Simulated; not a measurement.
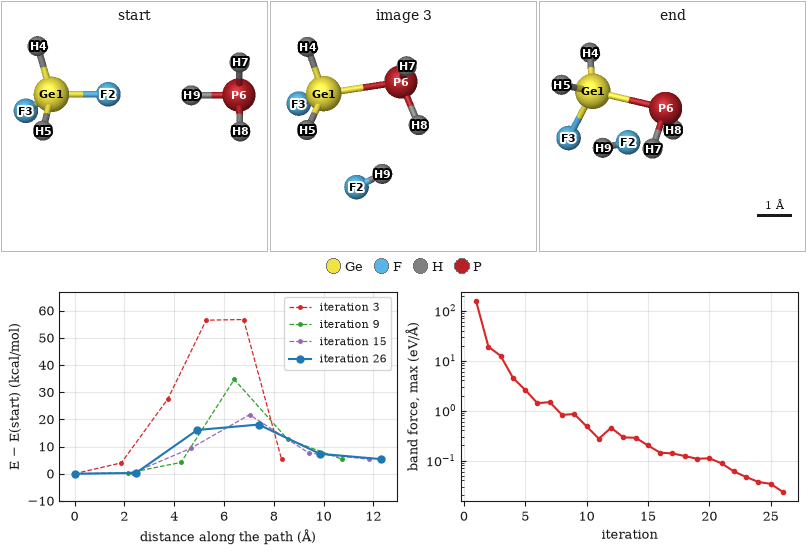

A nudged-elastic-band calculation for GePH5F2, made up at the start of GeH$_{2}$F$_{2}$ and PH$_{3}$. Images are numbered from 0 (start) to 5 (end). The plot follows the band through its iterations. A ball-and-stick model, seen face on.

Method: RKS B3LYP/def2-SVP. Run with 4 movable images; no climbing image; force threshold 0.03 eV/Å; iteration limit 60; starting path through a guess of the saddle point.

Question: Judge this run.

Answer: The run is converged, with reservations. The band converged in 26 iterations. The largest component of the band force went from 150 to 0.024 eV/Å. No image climbed, so unless symmetry puts the highest image on the saddle point, the true maximum along this path can be higher. The first iteration put the highest image at 622.1 kcal/mol. The energy climbs by 18.1 kcal/mol to image 3 and then falls by 12.7 kcal/mol, so the end point sits at +5.4 kcal/mol.

Limits of the set-up: the start holds two separate molecules, 2.5 Å apart at their closest, whose relative position is a soft coordinate and is computed without a dispersion correction.

The run took 3.5 min on 2 threads of Arm Neoverse V2, on a shared host, peak memory 0.24 GiB.
